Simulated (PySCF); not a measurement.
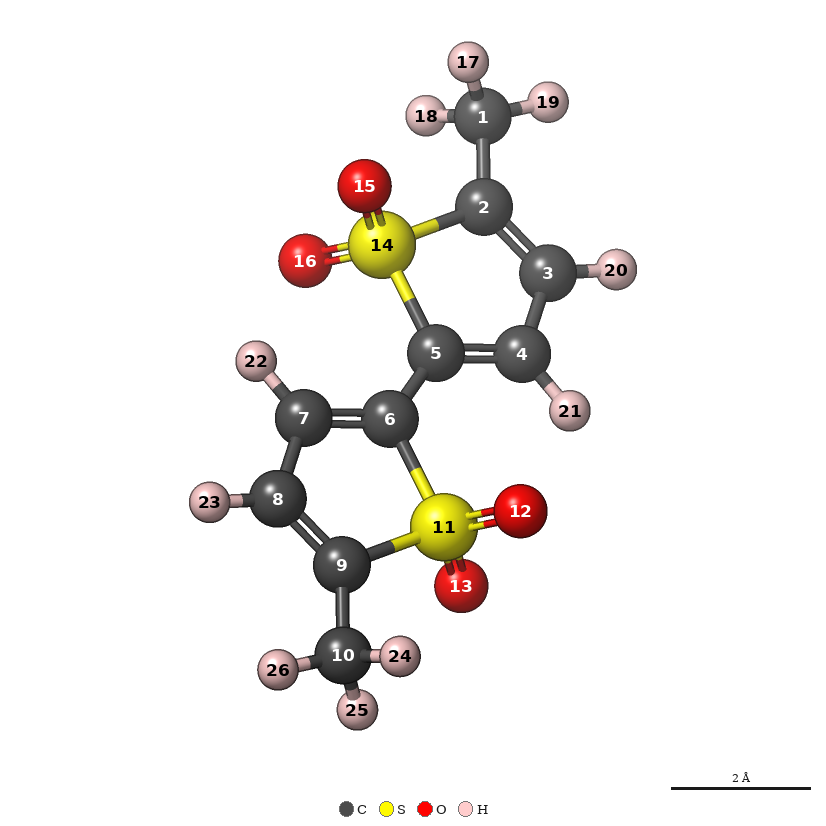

The atoms are numbered. The computed structure is the end point of a GFN2-xTB optimisation. No frequency run is at hand to confirm it as a minimum.

Give the bond lengths. Leave out bonds to hydrogen.

```json
{"bond": "C1–C2", "length (Å)": "1.471", "order": "single"}
{"bond": "C2–C3", "length (Å)": "1.334", "order": "double"}
{"bond": "C2–S14", "length (Å)": "1.813", "order": "single"}
{"bond": "C3–C4", "length (Å)": "1.447", "order": "single"}
{"bond": "C4–C5", "length (Å)": "1.344", "order": "double"}
{"bond": "C5–C6", "length (Å)": "1.398", "order": "single"}
{"bond": "C5–S14", "length (Å)": "1.815", "order": "single"}
{"bond": "C6–C7", "length (Å)": "1.344", "order": "double"}
{"bond": "C6–S11", "length (Å)": "1.815", "order": "single"}
{"bond": "C7–C8", "length (Å)": "1.447", "order": "single"}
{"bond": "C8–C9", "length (Å)": "1.334", "order": "double"}
{"bond": "C9–C10", "length (Å)": "1.471", "order": "single"}
{"bond": "C9–S11", "length (Å)": "1.813", "order": "single"}
{"bond": "S11–O12", "length (Å)": "1.437", "order": "double"}
{"bond": "S11–O13", "length (Å)": "1.437", "order": "double"}
{"bond": "S14–O15", "length (Å)": "1.437", "order": "double"}
{"bond": "S14–O16", "length (Å)": "1.437", "order": "double"}
```

Timing: the TDDFT PBE/6-31G* run behind this (26 atoms in its input) took 38 s of wall time on one thread of Arm Neoverse N1, with a peak memory of 0.53 GiB. The host was shared with other jobs.
